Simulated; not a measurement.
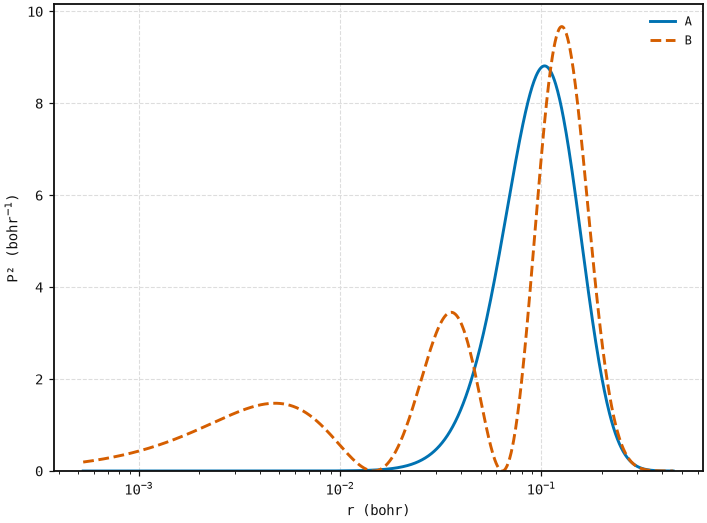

System: the Am⁷⁴⁺ ion, configuration [Ar] 3d3. Method: scalar-relativistic Kohn-Sham, PBE, spin-unpolarised, spherical densities, point nucleus; computed with the in-house radial solver.

The plot shows the radial probability densities P² of 3d and 3s.

Question: Which curve belongs to which orbital?

Answer: A is 3d; B is 3s. 3d: outer maximum at 0.104 bohr, ⟨r⟩ = 0.123 bohr, 0 nodes, eigenvalue −9348 eV; 3s: outer maximum at 0.127 bohr, ⟨r⟩ = 0.135 bohr, 2 nodes, eigenvalue −11.41 keV.

Run time: the run behind this took 0.12 s of wall time on one thread (processor not recorded).
